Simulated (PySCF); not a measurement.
# C3H4OSi (SMILES O=C1C=C[SiH2]1) at MP2/pc-1

What is the vertical ionisation energy of C3H4OSi at MP2/pc-1? The job is set up through a Python script.

The calculation is run with PySCF 2.14.0.

### 1 The molecule

C3H4OSi: 9 atoms, total charge 0, spin state singlet. SMILES: `O=C1C=C[SiH2]1`. The shape is that of a GFN2-xTB optimisation.

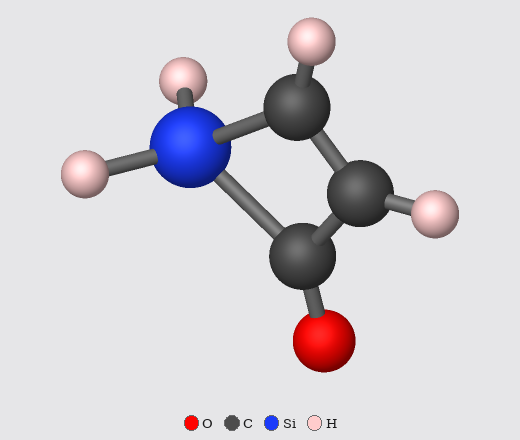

The structure, seen from a chosen angle (oxygen red, carbon dark grey, silicon blue, hydrogen pink).

### 2 The energy at MP2/pc-1

Contents of input.py:

```python
from pyscf import gto, scf, mp

mol = gto.Mole()
mol.atom = '''
O      3.192692    -1.438743     2.844189
C      1.632667    -0.691526     1.364836
C      1.924799     0.563025    -1.115581
C     -0.481351     0.936359    -1.844335
Si    -2.039260    -0.530465     1.047059
H      3.669319     1.038310    -2.059121
H     -1.076936     1.819598    -3.582165
H     -3.412373     1.191661     2.706126
H     -3.409557    -2.888220     0.639011
'''
mol.spin = 0
mol.charge = 0
mol.basis = 'pc-1'
mol.max_memory = 1860
mol.unit = 'bohr'
mol.verbose = 4
mol.build()

hf = scf.RHF(mol)
hf.conv_tol = 1e-10
hf.kernel()
if not hf.converged:
    hf = hf.newton().run(hf.mo_coeff, hf.mo_occ)

pt = mp.MP2(hf, frozen=9).run()
e_final = pt.e_tot
print('Final energy', e_final)
```

Command:

```
$ OMP_NUM_THREADS=1 python input.py
```

What it wrote:

```text
PySCF version 2.14.0

[INPUT] num. atoms = 9
[INPUT] num. electrons = 44
[INPUT] charge = 0
[INPUT] spin (= nelec alpha-beta = 2S) = 0
[INPUT] symmetry False subgroup None
[INPUT] Mole.unit = bohr
[INPUT] Symbol           X                Y                Z      unit          X                Y                Z       unit  Magmom
[INPUT]  1 O      1.689499847887  -0.761350007971   1.505080002349 AA    3.192692000000  -1.438743000000   2.844189000000 Bohr   0.0
[INPUT]  2 C      0.863970169421  -0.365939799959   0.722240107843 AA    1.632667000000  -0.691526000000   1.364836000000 Bohr   0.0
[INPUT]  3 C      1.018559766402   0.297939999178  -0.590340042135 AA    1.924799000000   0.563025000000  -1.115581000000 Bohr   0.0
[INPUT]  4 C     -0.254719979654   0.495499844040  -0.975980051302 AA   -0.481351000000   0.936359000000  -1.844335000000 Bohr   0.0
[INPUT]  5 Si    -1.079129919141  -0.280709989191   0.554079761289 AA   -2.039260000000  -0.530465000000   1.047059000000 Bohr   0.0
[INPUT]  6 H      1.941719994396   0.549449989870  -1.089639907727 AA    3.669319000000   1.038310000000  -2.059121000000 Bohr   0.0
[INPUT]  7 H     -0.569889988819   0.962889794636  -1.895600083755 AA   -1.076936000000   1.819598000000  -3.582165000000 Bohr   0.0
[INPUT]  8 H     -1.805750026759   0.630599844342   1.432020209078 AA   -3.412373000000   1.191661000000   2.706126000000 Bohr   0.0
[INPUT]  9 H     -1.804259863733  -1.528380204123   0.338150058727 AA   -3.409557000000  -2.888220000000   0.639011000000 Bohr   0.0

nuclear repulsion = 196.67870911068
number of shells = 23
number of NR pGTOs = 164
number of NR cGTOs = 94
basis = pc-1
ecp = {}

******** <class 'pyscf.scf.hf.RHF'> ********
method = RHF
initial guess = minao
damping factor = 0
level_shift factor = 0
DIIS = <class 'pyscf.scf.diis.CDIIS'>
diis_start_cycle = 1
diis_space = 8
diis_damp = 0
SCF conv_tol = 1e-10
SCF conv_tol_grad = None
SCF max_cycles = 50
direct_scf = True
direct_scf_tol = 1e-13
Set gradient conv threshold to 1e-05
Initial guess from minao.
init E= -480.529348530049
  HOMO = -0.240825357944922  LUMO = -0.033352574115145  gap/eV = 5.64562
cycle= 1 E= -479.461591093573  delta_E= 1.07  |g|= 0.717  |ddm|= 2.98
  HOMO = -0.312516315327735  LUMO = 0.0226284075702217  gap/eV = 9.11975
cycle= 2 E= -479.530515864462  delta_E= -0.0689  |g|= 0.617  |ddm|= 1.12
  HOMO = -0.373774077425034  LUMO = 0.0657971972396019  gap/eV = 11.96134
cycle= 3 E= -479.603248299925  delta_E= -0.0727  |g|= 0.0706  |ddm|= 0.545
  HOMO = -0.370422491713666  LUMO = 0.0828775652715539  gap/eV = 12.33492
cycle= 4 E= -479.60593752427  delta_E= -0.00269  |g|= 0.019  |ddm|= 0.154
  HOMO = -0.377447479695685  LUMO = 0.0798341245679586  gap/eV = 12.44327
cycle= 5 E= -479.606185162666  delta_E= -0.000248  |g|= 0.00901  |ddm|= 0.0561
  HOMO = -0.377558605299056  LUMO = 0.0813791183187198  gap/eV = 12.48833
cycle= 6 E= -479.606249652413  delta_E= -6.45e-05  |g|= 0.00411  |ddm|= 0.028
  HOMO = -0.378596443623532  LUMO = 0.08151824345985  gap/eV = 12.52036
cycle= 7 E= -479.606263691414  delta_E= -1.4e-05  |g|= 0.00112  |ddm|= 0.0151
  HOMO = -0.378779415391864  LUMO = 0.0815883472141739  gap/eV = 12.52724
cycle= 8 E= -479.606264736125  delta_E= -1.04e-06  |g|= 0.000199  |ddm|= 0.00374
  HOMO = -0.378784761977819  LUMO = 0.0815537720793684  gap/eV = 12.52645
cycle= 9 E= -479.606264773395  delta_E= -3.73e-08  |g|= 5.03e-05  |ddm|= 0.000659
  HOMO = -0.378787555700399  LUMO = 0.0815572738936376  gap/eV = 12.52662
cycle= 10 E= -479.606264775861  delta_E= -2.47e-09  |g|= 2.71e-05  |ddm|= 0.000127
  HOMO = -0.378789012461597  LUMO = 0.0815551920977127  gap/eV = 12.52660
cycle= 11 E= -479.606264776323  delta_E= -4.62e-10  |g|= 8.61e-06  |ddm|= 6.64e-05
  HOMO = -0.378787823264158  LUMO = 0.0815552844878167  gap/eV = 12.52657
cycle= 12 E= -479.606264776397  delta_E= -7.41e-11  |g|= 3.74e-06  |ddm|= 2.97e-05
  HOMO = -0.378788575104231  LUMO = 0.0815554961747149  gap/eV = 12.52660
Extra cycle  E= -479.606264776407  delta_E= -1.05e-11  |g|= 1.91e-06  |ddm|= 7.89e-06
converged SCF energy = -479.606264776407

******** <class 'pyscf.mp.mp2.RMP2'> ********
nocc = 13, nmo = 85
frozen orbitals 9
E(RMP2) = -480.260258028222  E_corr = -0.653993251814547
E(SCS-RMP2) = -480.248970687989  E_corr = -0.642705911582043
E_corr(same-spin) = -0.163945373763938
E_corr(oppo-spin) = -0.490047878050609
Final energy -480.2602580282217
```

Run time: 1.7 s. Hardware: 1 thread of Intel Xeon 6975P-C (Granite Rapids), shared host; peak memory 0.23 GiB.

### 3 The doublet cation

Contents of run.py:

```python
from pyscf import gto, scf, mp

mol = gto.Mole()
mol.atom = '''
O    1.689500  -0.761350   1.505080
C    0.863970  -0.365940   0.722240
C    1.018560   0.297940  -0.590340
C   -0.254720   0.495500  -0.975980
Si  -1.079130  -0.280710   0.554080
H    1.941720   0.549450  -1.089640
H   -0.569890   0.962890  -1.895600
H   -1.805750   0.630600   1.432020
H   -1.804260  -1.528380   0.338150
'''
mol.verbose = 3
mol.basis = 'pc-1'
mol.spin = 1
mol.max_memory = 1860
mol.charge = 1
mol.build()

mf = scf.UHF(mol)
mf.conv_tol = 1e-10
mf.kernel()
if not mf.converged:
    mf = mf.newton().run(mf.mo_coeff, mf.mo_occ)

pt = mp.MP2(mf, frozen=9).run()
etot = pt.e_tot
print('E(%s) = %.9f' % ('MP2', etot))
```

Command:

```
$ OMP_NUM_THREADS=1 python run.py
```

What it wrote:

```text
converged SCF energy = -479.315925873663  <S^2> = 0.80609667  2S+1 = 2.0553313
E(UMP2) = -479.917076541073  E_corr = -0.601150667409935
E(SCS-UMP2) = -479.907978745317  E_corr = -0.592052871654329
E(MP2) = -479.917076541
```

Run time: 2.8 s. Hardware: 1 thread of Intel Xeon 6975P-C (Granite Rapids), shared host; peak memory 0.24 GiB.

### 4 Results

Level: MP2/pc-1, 9 core orbitals frozen.

| quantity | value |
| --- | --- |
| singlet C3H4OSi: total energy | -480.26026 Eh |
| singlet C3H4OSi: dipole moment (Hartree–Fock density) | 3.85 D |
| singlet C3H4OSi: HOMO energy (Hartree–Fock orbitals) | -10.31 eV |
| singlet C3H4OSi: LUMO energy (Hartree–Fock orbitals) | 2.22 eV |
| singlet C3H4OSi: HOMO–LUMO gap (Hartree–Fock orbitals) | 12.53 eV |
| singlet C3H4OSi: correlation energy (9 core orbitals frozen) | -654.0 mEh |
| doublet cation: total energy | -479.91708 Eh |
| doublet cation: HOMO energy (Hartree–Fock orbitals) (highest over α and β) | -16.89 eV |
| doublet cation: LUMO energy (Hartree–Fock orbitals) (lowest over α and β) | -5.43 eV |
| doublet cation: correlation energy (9 core orbitals frozen) | -601.2 mEh |
| doublet cation: ⟨S²⟩ of the reference determinant | 0.806 |
| vertical ionisation energy (to the doublet cation) | 9.338 eV |

What this shows: Removing an electron at fixed nuclei costs 9.34 eV (215 kcal/mol). Mulliken charges (singlet C3H4OSi) of the mean-field density run from -0.48 on C4 to +0.95 on Si5; they depend strongly on the basis. Mulliken charges (doublet cation) of the mean-field density run from -0.35 on C4 to +1.02 on Si5; they depend strongly on the basis.
